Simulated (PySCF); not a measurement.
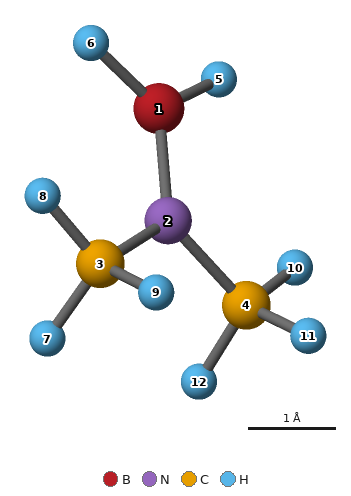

The structure (ball-and-stick view, seen at a tilt; atoms are numbered from 1 in the order of the input).

NMR shielding calculation of C$_{2}$H$_{8}$BN

C$_{2}$H$_{8}$BN, computed with GIAO B97-D/pcSseg-2 NMR shielding, non-relativistic, gas phase (PySCF 2.14.0).

The geometry comes from this level: PBE0-D3(BJ)/def2-SVP. Figures and captions count atoms from 1; the log counts them from 0 in places.

The program's output:
```
coarse grid: 9280 points
cycle   1  E = -160.5412798537  dE =  3.879e-02  |g| = 4.030e-01  |ddm| = 2.110e+00
cycle   2  E = -160.5065102986  dE =  3.477e-02  |g| = 5.458e-01  |ddm| = 8.020e-01
cycle   3  E = -160.5838291114  dE = -7.732e-02  |g| = 1.504e-01  |ddm| = 5.046e-01
cycle   4  E = -160.5887844107  dE = -4.955e-03  |g| = 4.223e-02  |ddm| = 9.615e-02
cycle   5  E = -160.5891886292  dE = -4.042e-04  |g| = 6.016e-03  |ddm| = 2.777e-02
cycle   6  E = -160.5891943570  dE = -5.728e-06  |g| = 2.862e-03  |ddm| = 4.886e-03
final grid: 87592 points
cycle   7  E = -160.5920470635  dE = -1.461e-04  |g| = 8.136e-03  |ddm| = 7.049e-02
cycle   8  E = -160.5919938122  dE =  5.325e-05  |g| = 1.763e-02  |ddm| = 1.209e-02
cycle   9  E = -160.5920601193  dE = -6.631e-05  |g| = 1.228e-03  |ddm| = 8.629e-03
cycle  10  E = -160.5920604781  dE = -3.588e-07  |g| = 4.273e-04  |ddm| = 1.115e-03
cycle  11  E = -160.5920605215  dE = -4.335e-08  |g| = 1.078e-04  |ddm| = 3.412e-04
cycle  12  E = -160.5920605245  dE = -3.040e-09  |g| = 1.282e-05  |ddm| = 9.426e-05
cycle  13  E = -160.5920605246  dE = -4.798e-11  |g| = 2.096e-06  |ddm| = 1.520e-05
```

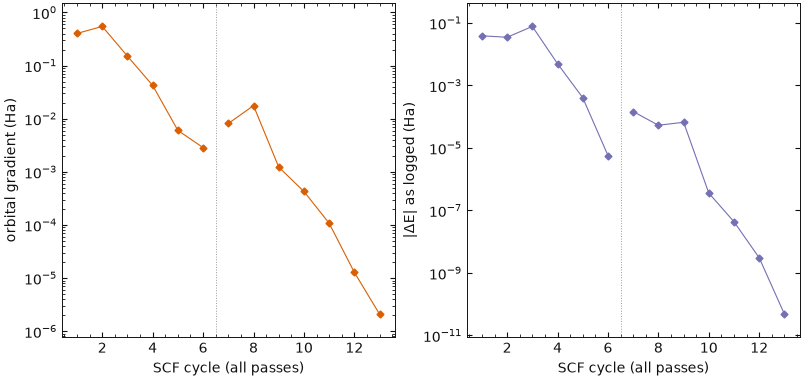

Convergence of the self-consistent field: orbital gradient and size of the energy change against the SCF cycle. The dotted line marks the change from a coarse to the final integration grid. The first 6 cycles use a coarse grid, the final grid takes over at cycle 7, and the field converges after 13 cycles in all.

```
converged SCF energy = -160.5920605246

GIAO shielding tensors (ppm)
atom      isotropic    diamagn.    paramagn.     s11        s22        s33       span
  0 B       60.085     197.116    -137.031     33.951     50.501     95.802     61.851
  1 N      111.937     323.228    -211.291    -22.067    147.363    210.515    232.581
  2 C      130.775     242.597    -111.822    102.424    113.378    176.523     74.099
  3 C      130.787     241.531    -110.744    102.446    113.405    176.511     74.065
  4 H       26.876      31.296      -4.421     25.037     26.495     29.096      4.059
  5 H       26.878      31.638      -4.760     25.037     26.495     29.102      4.065
  6 H       28.557      30.779      -2.222     25.633     26.645     33.394      7.760
  7 H       27.919      30.256      -2.337     24.721     27.127     31.909      7.189
  8 H       28.551      28.724      -0.172     25.624     26.635     33.396      7.772
  9 H       27.919      29.335      -1.417     24.720     27.128     31.908      7.189
 10 H       28.553      28.128       0.425     25.625     26.638     33.397      7.772
 11 H       28.557      30.181      -1.624     25.631     26.645     33.393      7.763
```

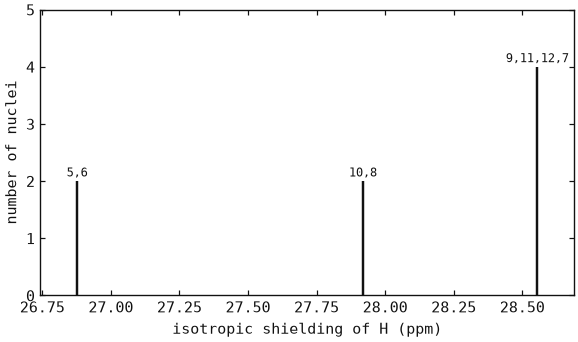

Isotropic shieldings of the hydrogen nuclei in this fixed geometry, labelled by atom number; shielding grows to the right, so chemical shift grows to the left. The least shielded is H5 (26.9 ppm), the most shielded H7 (28.6 ppm).

This output came from the following input.

The input:
```
{"job": {"kind": "nmr", "xc": "B97-D", "basis": "pcSseg-2", "pop": false}, "charge": 0, "multiplicity": 1}
B     -0.783617     1.208047    -0.184986
N     -0.043364     0.188334    -0.774513
C      1.397100     0.109789    -0.697136
C     -0.641950    -0.894729    -1.519576
H     -1.988626     1.198983    -0.295499
H     -0.203635     2.077995     0.424116
H      1.719191    -0.829324    -0.212459
H      1.789414     0.953998    -0.117259
H      1.852308     0.132813    -1.703359
H     -1.732591    -0.780953    -1.538281
H     -0.272275    -0.914166    -2.560176
H     -0.397819    -1.872073    -1.065945
```

The first line tells a small driver script what to run in PySCF; the rest is the geometry in Å.

Launch command:
```bash
OMP_NUM_THREADS=1 python <driver script> task.json out
```

Results in brief:

| quantity | value |
| --- | --- |
| outcome | converged |
| total energy | −160.592061 hartree |
| HOMO | −6.18 eV |
| LUMO | −0.72 eV |
| dipole moment | 2.01 D |
| isotropic shielding, B | 60.1 ppm |
| isotropic shielding, N | 111.9 ppm |
| isotropic shielding, C | 130.8 ppm |
| isotropic shielding, H | 26.9 to 28.6 ppm |
| hardware | 1 CPU thread, shared host |
| wall time | 39 s |
| peak memory | 0.68 GiB |

Hardware used: one thread of Arm Neoverse V1. The machine was shared with other jobs.
